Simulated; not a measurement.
# TiC/MoS₂/TiC, plane by plane

A film of MoS₂ between TiC on both sides, with empty space beyond the electrodes. The picture shows the structure after relaxing the atoms with PBE with D3(BJ) dispersion.

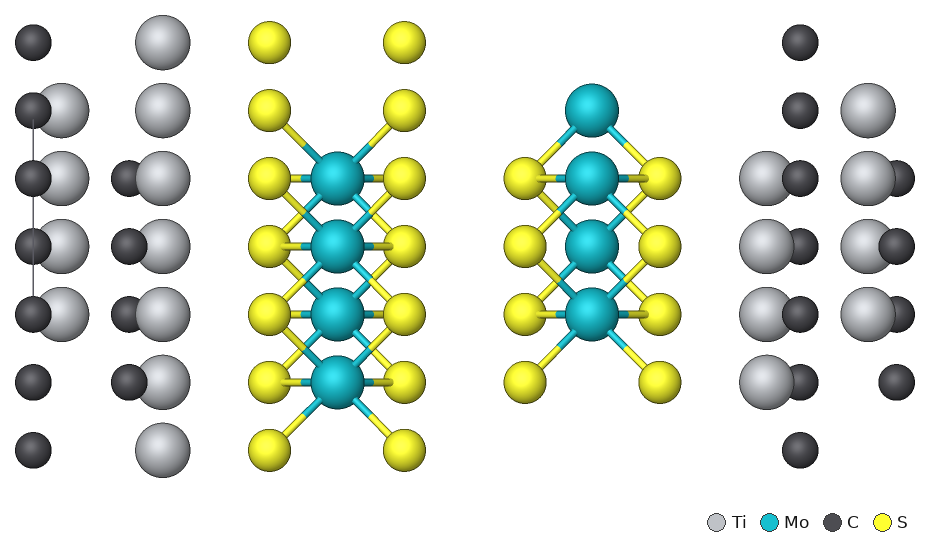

Left to right the picture shows four planes of TiC, six planes that each hold Mo or S, and four planes of TiC. From its first to its last plane the MoS₂ film measures 9.10 Å. On both sides the electrode's nearest plane stands 2.49 Å away. To share one net in the plane, the materials are stretched (+) or compressed (−) along the interface: TiC by +3.5 %.

| plane | atoms | distance to the next (Å) |
| --- | --- | --- |
| 1 | 1 C | 0.66 |
| 2 | 1 Ti | 1.58 |
| 3 | 1 C | 0.78 |
| 4 | 1 Ti | 2.49 |
| 5 | 1 S | 1.59 |
| 6 | 1 Mo | 1.56 |
| 7 | 1 S | 2.82 |
| 8 | 1 S | 1.56 |
| 9 | 1 Mo | 1.58 |
| 10 | 1 S | 2.49 |
| 11 | 1 Ti | 0.78 |
| 12 | 1 C | 1.58 |
| 13 | 1 Ti | 0.66 |
| 14 | 1 C |  |

Run time: 54 s on 4 threads of Arm Neoverse V1, shared host (relaxation of atoms, PBE+D3(BJ), Ti2MoC2S2, 14 atoms, k-mesh 8×8×1, cutoff 420 eV).
